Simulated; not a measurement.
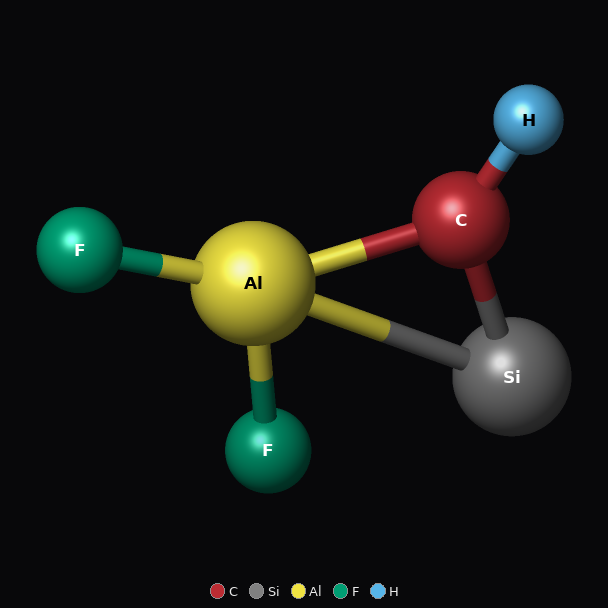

The geometry was computed by an optimisation with PBE-D4/def2-SVP. No frequency run is at hand to confirm it as a minimum. Level of theory: RKS PBE-D4/def2-SVP.

What does the calculation give?

The species is CHAlF₂Si.
- dipole moment: 0.97 D

Run time: the run behind this (6 atoms in its input) took 24 s of wall time on 2 threads of Arm Neoverse V2. The host was shared, and the program was a development build.
